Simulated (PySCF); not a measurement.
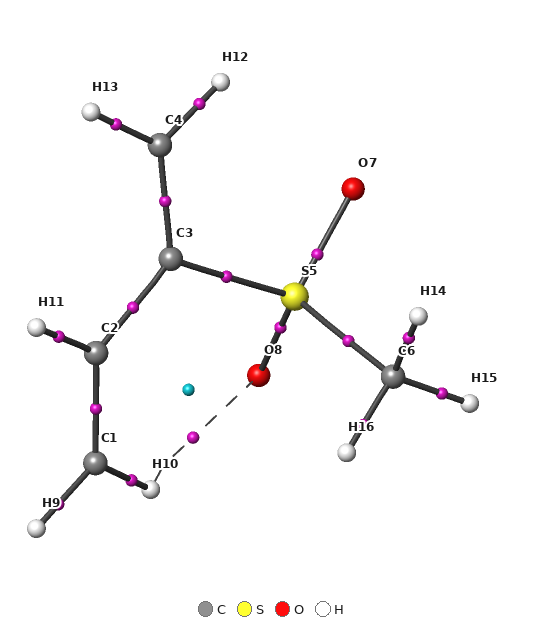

C₅H₈O₂S, SMILES `C=CC(=C)S(C)(=O)=O`. Molecular graph of the electron density (QTAIM): bond paths, bond critical points (magenta), ring points (cyan, if any); weak paths are dashed.

Method: M06-2X/def2-SVP; geometry: GFN2-xTB; program: PySCF. No frequency check shows the geometry to be a minimum. GFN2-xTB bond lengths at metals and heavier atoms can be off by up to 0.1 Å and shapes distorted, which carries into these values.

Q: How many critical points of each kind are there, and does the count close?

A: 16 nuclei, 16 bond, 1 ring and 0 cage critical points: 16 − 16 + 1 − 0 = 1, as the Poincaré–Hopf relation requires.

Q: What does the calculation give at each kind of bond critical point?

A:
```csv
bond,length (Å),ρ (a.u.),∇²ρ (a.u.),ε,H (a.u.)
C3–C4,1.326,0.342,−0.91,0.34,−0.367
C1–C2,1.328,0.341,−0.92,0.35,−0.366
C1–H10,1.076,0.288,−1.15,0.01,−0.323
C4–H12,1.076,0.287,−1.16,0.01,−0.323
S5–O7,1.437,0.287,+1.64,0.05,−0.286
S5–O8,1.439,0.286,+1.62,0.04,−0.285
C1–H9,1.077,0.284,−1.09,0.01,−0.312
C4–H13,1.078,0.283,−1.09,0.00,−0.311
C6–H16,1.082,0.280,−1.07,0.00,−0.308
C6–H14,1.082,0.280,−1.06,0.00,−0.307
C2–H11,1.084,0.280,−1.05,0.01,−0.303
C6–H15,1.083,0.279,−1.06,0.00,−0.306
C2–C3,1.446,0.277,−0.68,0.08,−0.242
C3–S5,1.815,0.197,−0.40,0.04,−0.145
S5–C6,1.820,0.195,−0.39,0.00,−0.141
O8–H10,2.220,0.018,+0.06,0.16,0.000
```

Q: What kind of interaction is O8–H10?

A: On the border between closed-shell and intermediate: ρ = 0.018, ∇²ρ = +0.06, H = 0.000 a.u.

Q: Are there bond paths between atoms that aren't covalently bonded?

A: Yes: O8–H10 (2.22 Å, ρ = 0.018).

Cost of the run: 91 s on 1 thread of AMD EPYC (Zen 3), with other jobs on the host, peak memory 0.72 GiB.
